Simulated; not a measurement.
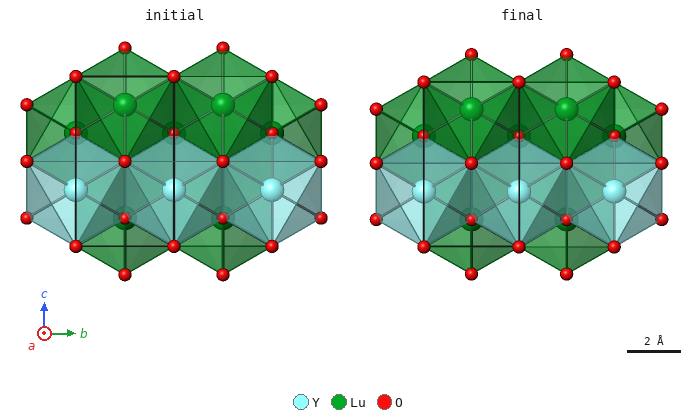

The structure of a crystal of YLu$_{3}$O$_{6}$ (built on the A-type host type) before (left) and after (right) a relaxation, at one scale.

A polyhedral model of the cell of the calculation, repeated 1 × 2 × 1 with one cell outlined, seen along the a axis.

Level of theory: DFT, PBE, plane waves, PAW.

The input:
```yaml
crystal:
  lattice:
    - [5.79107596, 0.0, 0.0]
    - [0.0, 3.72441204, 0.0]
    - [0.0, 0.0, 6.45087088]
  atoms:
    - { symbol: "Y", position: [0.75376432, 0.0, 0.33333333] }
    - { symbol: Lu, position: [0.24623568, 0.5, 0.16666666] }
    - { symbol: O, position: [0.35410935, 0.0, 0.33333333] }
    - { symbol: O, position: [0.64589065, 0.5, 0.16666666] }
    - { symbol: O, position: [0.0, 0.0, 0.0] }
    - { symbol: Lu, position: [0.75376432, 0.5, 0.83333334] }
    - { symbol: Lu, position: [0.24623568, 0.0, 0.66666666] }
    - { symbol: O, position: [0.35410935, 0.5, 0.83333334] }
    - { symbol: O, position: [0.64589065, 0.0, 0.66666666] }
    - { symbol: O, position: [0.0, 0.5, 0.5] }
kpoints:
  mp_grid: { grid: [4, 6, 4] }
hamiltonian:
  xc: pbe
scf:
  occupations: { method: fermi_dirac, width: 0.02 }
relax:
  f_tol: 0.005
  cell: {}
```

Command:
```bash
dft run input.yaml --threads 4 --pin off --max-ram 6451MiB --backend cpu --events-out ev --progress --plain --runs-dir out
```

> Describe what moved and what it gained.

After 8 accepted moves (10 points after the start) the energy has fallen by 34.6 meV per atom. The largest force component goes from 0.99 to 0.0027 eV/Å. Pressure: −8.84 GPa at the start and 0.00 GPa at the end. The SCF was repeated twice at an unchanged geometry on a basis and grid sized afresh for the cell, which shifted the energy by 1.7 meV per atom at most. Lu2 moves most relative to the cell: 0.054 Å along [3 0 −1]. Largest moves by element: Lu 0.054 Å, O 0.035 Å, Y 0.012 Å. Cell: a 5.791 → 5.845 Å (+0.9 %), b 3.724 → 3.613 Å (−3.0 %), c 6.451 → 6.258 Å (−3.0 %). Volume −5.0 %. Some distances before and after: Lu2–Lu7 3.724 → 3.589 Å, Lu2–O8 2.239 → 2.156 Å, Lu6–O10 2.580 → 2.503 Å, Lu2–Lu6 3.642 → 3.566 Å. Bond angles that change, for instance: Lu2–O10–Lu7 92.4° → 89.4°, Lu2–O5–Lu2 92.4° → 89.8°, Lu2–O5–Lu6 87.6° → 89.9°. The space group stays Pm (No. 6). The run took 2.5 min on 4 threads of Arm Neoverse V2 (shared host), peak memory 0.69 GiB.
